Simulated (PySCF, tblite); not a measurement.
# C₃H₁₂O₂SeSi₂: geometry, infrared bands and NMR shifts, part 2 of 2

tblite 0.8.0 and PySCF 2.14.0. Atoms count from 0. Earlier steps stand in the parts before.

**4. Nuclear shieldings: PBE0/pcSseg-1**

What the job is given:

```
{"job": {"kind": "nmr", "xc": "PBE0", "basis": "pcSseg-1"}, "charge": 0, "multiplicity": 1}
C     -2.354714    -0.525749    -1.114293
C     -1.581663     0.323343    -0.113449
C     -2.473195     0.815146     1.020413
O     -0.531263    -0.423756     0.455987
Si     0.867917    -0.825535    -0.227578
O      1.876479    -1.223619     0.976097
Se     1.798315     0.944379    -1.308731
Si     3.941332     0.681669    -0.570485
H     -2.724720    -1.425241    -0.627653
H     -3.194556     0.037856    -1.510260
H     -1.704343    -0.813968    -1.936132
H     -1.141540     1.185120    -0.638649
H     -1.883851     1.385911     1.733117
H     -2.917750    -0.033169     1.535647
H     -3.263038     1.448106     0.626418
H      0.742869    -1.940589    -1.159300
H      1.503632    -1.547692     1.792000
H      4.008406     1.048270     0.838965
H      4.328570    -0.705594    -0.786051
H      4.697965     1.605791    -1.405119
```

With the program's defaults for keys left out, this is: GIAO PBE0/pcSseg-1 NMR shielding, non-relativistic, gas phase.

Log:

```text
coarse grid: 75720 points
cycle   1  E = -3251.3452708822  dE = -1.503e-01  |g| = 1.144e+00  |ddm| = 4.056e+00
cycle   2  E = -3251.1555952035  dE =  1.897e-01  |g| = 1.438e+00  |ddm| = 1.808e+00
cycle   3  E = -3251.5102182831  dE = -3.546e-01  |g| = 2.338e-01  |ddm| = 1.330e+00
cycle   4  E = -3251.5191901029  dE = -8.972e-03  |g| = 6.106e-02  |ddm| = 2.187e-01
cycle   5  E = -3251.5199249727  dE = -7.349e-04  |g| = 2.373e-02  |ddm| = 6.396e-02
cycle   6  E = -3251.5200094380  dE = -8.447e-05  |g| = 5.504e-03  |ddm| = 1.771e-02
cycle   7  E = -3251.5200152291  dE = -5.791e-06  |g| = 1.520e-03  |ddm| = 5.122e-03
final grid: 157432 points
cycle   8  E = -3251.5200610800  dE =  2.304e-07  |g| = 2.009e-03  |ddm| = 3.322e-03
cycle   9  E = -3251.5200602797  dE =  8.003e-07  |g| = 2.913e-03  |ddm| = 3.605e-03
cycle  10  E = -3251.5200617729  dE = -1.493e-06  |g| = 2.718e-04  |ddm| = 2.204e-03
cycle  11  E = -3251.5200617854  dE = -1.242e-08  |g| = 2.225e-05  |ddm| = 1.967e-04
cycle  12  E = -3251.5200617855  dE = -1.110e-10  |g| = 7.321e-06  |ddm| = 3.054e-05
converged SCF energy = -3251.5200617855

GIAO shielding tensors (ppm)
atom      isotropic    diamagn.    paramagn.     s11        s22        s33       span
  0 C      159.788     249.794     -90.006    143.980    150.673    184.712     40.732
  1 C      118.198     241.256    -123.059     89.197    108.406    156.990     67.794
  2 C      159.471     247.852     -88.381    140.152    151.332    186.929     46.778
  3 O      231.269     403.308    -172.039    189.830    246.722    257.256     67.426
  4 Si     365.769     882.297    -516.528    325.712    383.641    387.955     62.243
  5 O      285.150     390.365    -105.215    250.666    296.075    308.707     58.041
  6 Se    2330.722    3008.804    -678.082   2075.069   2236.651   2680.446    605.378
  7 Si     413.241     879.194    -465.953    378.419    413.939    447.365     68.947
  8 H       30.471      30.727      -0.256     27.922     28.075     35.415      7.493
  9 H       30.659      29.663       0.996     26.564     28.006     37.407     10.844
 10 H       30.284      31.718      -1.434     25.282     30.577     34.992      9.709
 11 H       27.301      33.395      -6.094     22.481     28.343     31.080      8.599
 12 H       30.104      30.996      -0.892     25.614     28.867     35.833     10.219
 13 H       30.409      30.264       0.145     27.360     28.435     35.431      8.071
 14 H       30.727      29.331       1.396     26.719     27.971     37.491     10.772
 15 H       25.732      31.161      -5.429     21.823     23.386     31.986     10.163
 16 H       29.747      33.619      -3.872     20.665     24.745     43.831     23.166
 17 H       26.915      28.727      -1.813     22.190     25.005     33.549     11.358
 18 H       26.873      27.775      -0.902     22.550     24.825     33.244     10.693
 19 H       27.130      28.085      -0.954     22.641     24.680     34.071     11.431
```

Run time: 2.8 min. Hardware: 1 thread of Intel Xeon at 2.50GHz, shared host; peak memory 1.1 GiB.

The references, computed at this level on geometries of the same kind, shield at (ppm): 1H TMS 31.72, 13C TMS 186.9, 29Si TMS 349.2, 17O H2O 336.1, 77Se Me2Se 1758. Their shielding less the atom's gives the shift. The references are single molecules in the gas phase, so shifts against H2O, NH3, PH3, H3PO4 or CFCl3 are not on the usual liquid scales and can be off by tens of ppm. Atoms listed in one row are averaged.

| atoms | environment | σ (ppm) | δ (ppm) |
| --- | --- | --- | --- |
| C1 | sp3 CH bonded to O | 118.2 | 68.7 |
| C2 | methyl carbon | 159.5 | 27.5 |
| C0 | methyl carbon | 159.8 | 27.1 |
| H15 | hydrogen on a silicon bonded to 2 O, Se | 25.73 | 5.99 |
| H17, H18, H19 | hydrogen on a silicon bonded to Se | 26.97 | 4.74 |
| H11 | hydrogen on an sp3 CH bonded to O | 27.30 | 4.42 |
| H16 | hydrogen on an oxygen bonded to Si | 29.75 | 1.97 |
| H12, H13, H14 | hydrogen on a methyl carbon | 30.41 | 1.30 |
| H8, H9, H10 | hydrogen on a methyl carbon | 30.47 | 1.25 |
| O3 | oxygen bonded to C, Si | 231.3 | 104.8 |
| O5 | oxygen bonded to Si, H | 285.1 | 50.9 |
| Si4 | silicon bonded to 2 O, Se, H | 365.8 | -16.6 |
| Si7 | silicon bonded to Se, 3 H | 413.2 | -64.1 |
| Se6 | selenium bonded to 2 Si | 2331 | -572 |

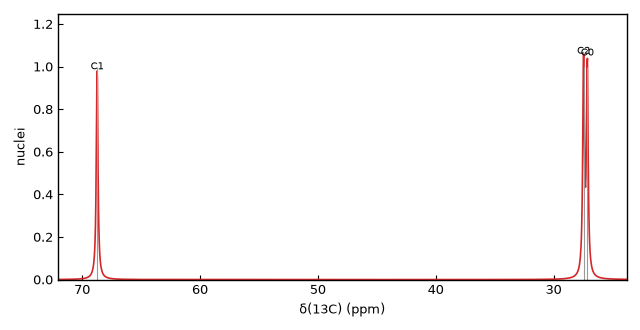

13C lines at the computed shifts, without couplings. Lines are broadened to a width of 0.17 ppm (Lorentzian).

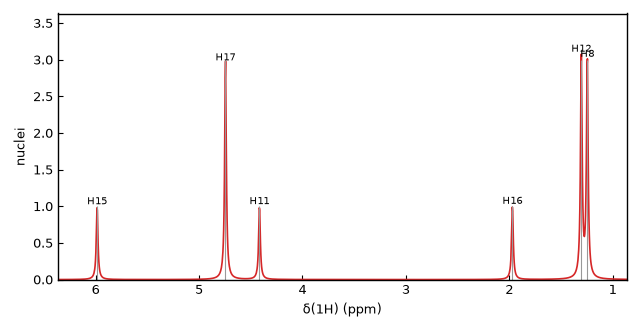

1H lines at the computed shifts, without couplings. Lines are broadened to a width of 0.02 ppm (Lorentzian).

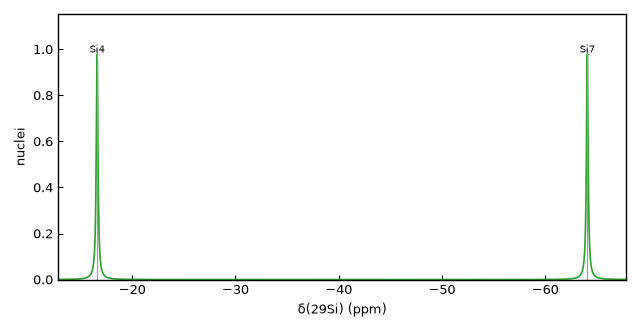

29Si lines at the computed shifts, without couplings. Lines are broadened to a width of 0.19 ppm (Lorentzian).

The run also stored atomic charges by several schemes (e):

| atoms | Mulliken | IAO | Hirshfeld | ESP fit |
| --- | --- | --- | --- | --- |
| C0 | -0.24 | -0.43 | -0.12 | -0.45 |
| C1 | -0.05 | 0.11 | 0.06 | 0.52 |
| C2 | -0.22 | -0.42 | -0.12 | -0.72 |
| O3 | -0.62 | -0.65 | -0.22 | -0.40 |
| Si4 | 1.09 | 1.22 | 0.41 | 0.51 |
| O5 | -0.55 | -0.80 | -0.29 | -0.63 |
| Se6 | -0.70 | -0.41 | -0.16 | -0.34 |
| Si7 | 0.54 | 0.51 | 0.28 | 0.27 |

IAO charges:

C0 -0.43; C1 0.11; C2 -0.42; O3 -0.65; Si4 1.22; O5 -0.80; Se6 -0.41; Si7 0.51; H8 0.14; H9 0.15; H10 0.14; H11 0.12; H12 0.15; H13 0.14; H14 0.14; H15 -0.18; H16 0.37; H17 -0.11; H18 -0.11; H19 -0.11

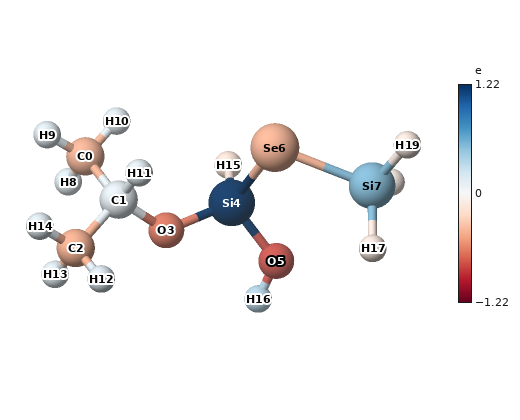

IAO charges, as colours on the atoms.

Mayer bond orders: C0–C1 1.04, C1–C2 1.04, C1–O3 0.84, O3–Si4 1.01, Si4–O5 1.04, Si4–Se6 0.88, Se6–Si7 0.91.

The fields below are evaluated on a grid from the run's orbitals.

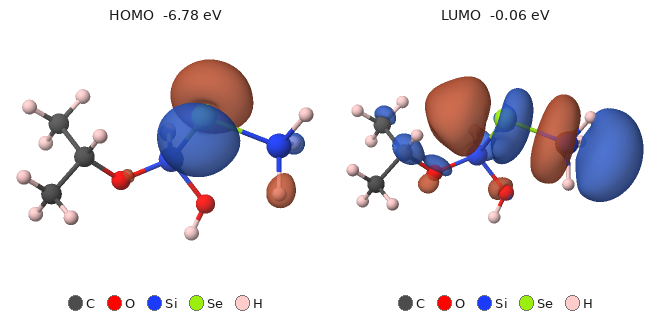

PBE0/pcSseg-1 orbitals near the gap, drawn at the value that encloses 70 % of each; the two colours are the two signs.

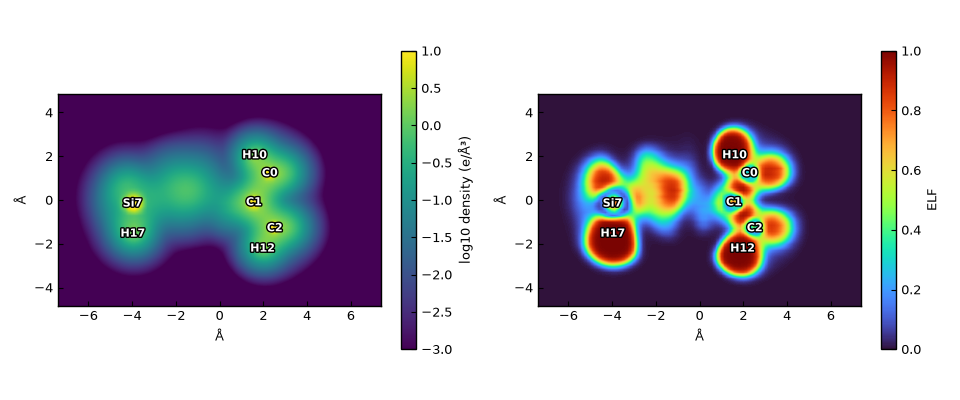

Density (left) and ELF (right) in a plane through or near 7 of the atoms.

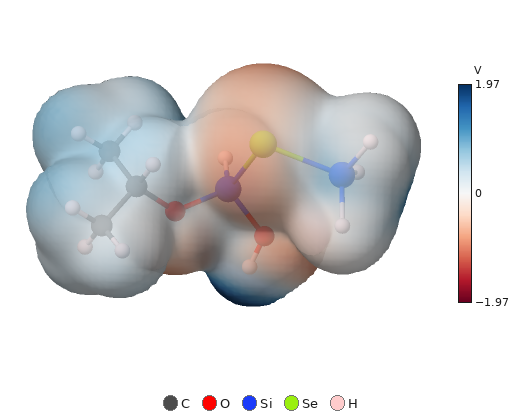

Electrostatic potential on the surface of density 0.002 e/bohr³; red is low, blue high. It runs from -0.96 V near O5 to 1.97 V near H16.

**5. What came out**

This closing draws on all 2 parts.

| quantity | value |
| --- | --- |
| strongest single infrared mode (GFN2-xTB) | 761 cm⁻¹, 375 km/mol |
| zero-point energy (GFN2-xTB) | 90.9 kcal/mol |
| 13C shifts against TMS (PBE0/pcSseg-1) | 68.7, 27.5, 27.1 ppm |
| 1H shifts against TMS (PBE0/pcSseg-1, means over atoms taken as alike) | 5.99, 4.74, 4.42, 1.97, 1.30, 1.25 ppm |
| 17O shifts against H2O (PBE0/pcSseg-1) | 104.8, 50.9 ppm |
| 29Si shifts against TMS (PBE0/pcSseg-1) | -16.6, -64.1 ppm |
| 77Se shifts against Me2Se (PBE0/pcSseg-1) | -572 ppm |
| surface potential, least and greatest | -0.96 V and 1.97 V |

**Reading.** Relaxing lowered the energy by 0.700 eV in 290 steps; the close pair that moved most is O3–Si4, from 1.729 to 1.608 Å. No mode is imaginary among the 54: a minimum at this level. The strongest single mode, at 761 cm⁻¹, has its largest shares on H19, H17 and O3 (the list is cut at 3 atoms). GFN2-xTB is a fitted tight-binding method: band positions and strengths are rough. Its intensities can rank the bands wrongly. C1 (sp3 CH bonded to O) lies farthest downfield among carbon, at 68.7 ppm; pulled downfield by the heteroatom. At PBE0/pcSseg-1: The widest tensor belongs to Se6: span 605 ppm, with a paramagnetic part of -678 ppm. Spin-orbit coupling is left out, which matters for shieldings and couplings at and beside the heavy atoms.
